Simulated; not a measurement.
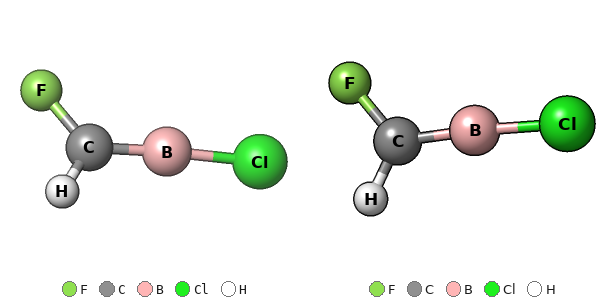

The same structure drawn twice, from different directions.

Computed geometry: PBE0-D4/def2-TZVP optimisation. No frequency run is at hand to confirm it as a minimum.

Count the atoms of each element.

Answer. CHBClF, 5 atoms: 1 carbon, 1 hydrogen, 1 boron, 1 chlorine and 1 fluorine.

How many sets of symmetry-equivalent atoms are there?

Answer. 5: 1 F, 1 C, 1 B, 1 Cl, 1 H.

How many bonds of each kind are drawn?

Answer. 1 C–F, 1 C–B, 1 B–Cl, 1 C–H. Sticks follow a distance rule.

Which point group does it belong to?

Answer. Cs.

The parts below concern this one geometry. Atoms keep their numbers from picture to picture.

### Shape

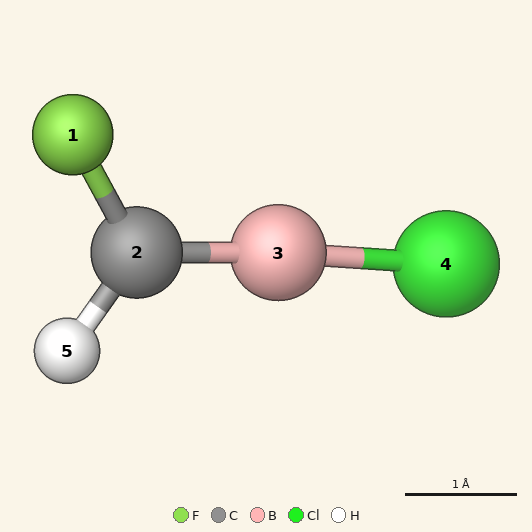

Atoms carry their numbers in the input. No frequency run is at hand to confirm it as a minimum.

List the bonds and their lengths.

```json
{"bond": "F1–C2", "length (Å)": "1.351"}
{"bond": "C2–B3", "length (Å)": "1.396"}
{"bond": "C2–H5", "length (Å)": "1.086"}
{"bond": "B3–Cl4", "length (Å)": "1.673"}
```

### Electronic properties

No frequency run is at hand to confirm it as a minimum. Method: RKS PBE0-D4/def2-TZVPP.

Computed properties:

- HOMO energy (Kohn–Sham orbital): −6.34 eV
- LUMO energy (Kohn–Sham orbital): −2.12 eV
- HOMO–LUMO gap: 4.22 eV

### Dipole moment

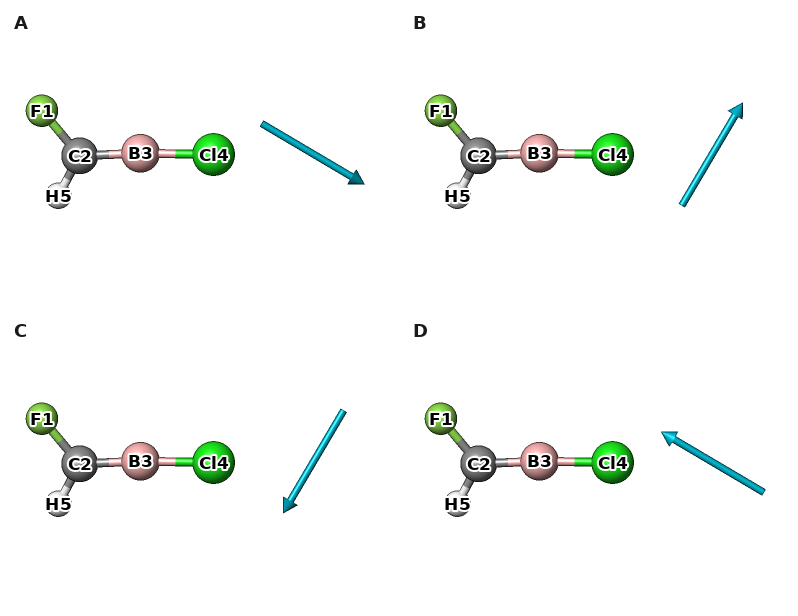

The same molecule four times, each with an arrow. No frequency run is at hand to confirm it as a minimum. Method: RKS PBE0-D4/def2-TZVP.

Which arrow points along the dipole moment, from the negative to the positive end?

Answer. A. The dipole moment is 2.04 D; it points from the side of F1 to the side of Cl4 (the outermost atoms at the two ends).

### Charges

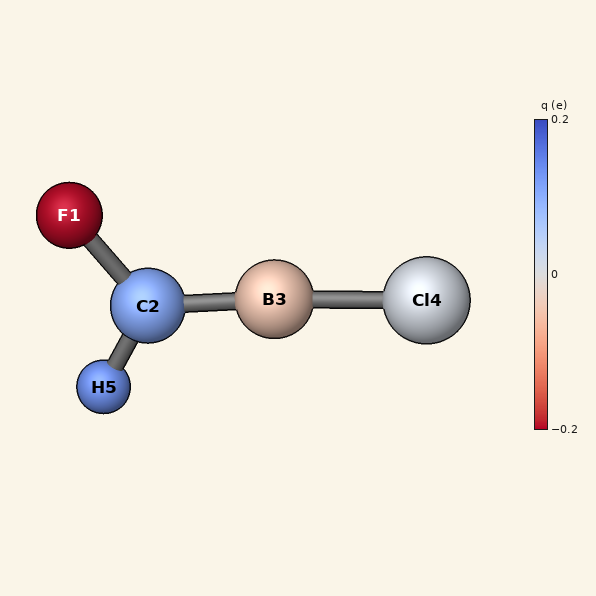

Atoms are coloured by their Mulliken charges. No frequency run is at hand to confirm it as a minimum. Level of theory: RKS PBE0-D4/def2-TZVP.

List the Mulliken charges.

```csv
atom,value (e)
F1,−0.20
C2,0.10
B3,−0.04
Cl4,0.01
H5,0.13
```

Mulliken values depend strongly on the basis set and can even reverse the polarity of a bond.

Wall time of the runs with 5 atoms in the input: PBE0-D4/def2-TZVPP, 1.7 s; PBE0-D4/def2-TZVP, 18 s. They ran on 2 threads of Arm Neoverse V1. Launch command: `dft run in.yaml --threads 2 --pin off --events-out ev --progress --plain --max-ram 4352MiB`. Each time covers all that its run computed. The hosts were shared with other jobs. The program was a development build.
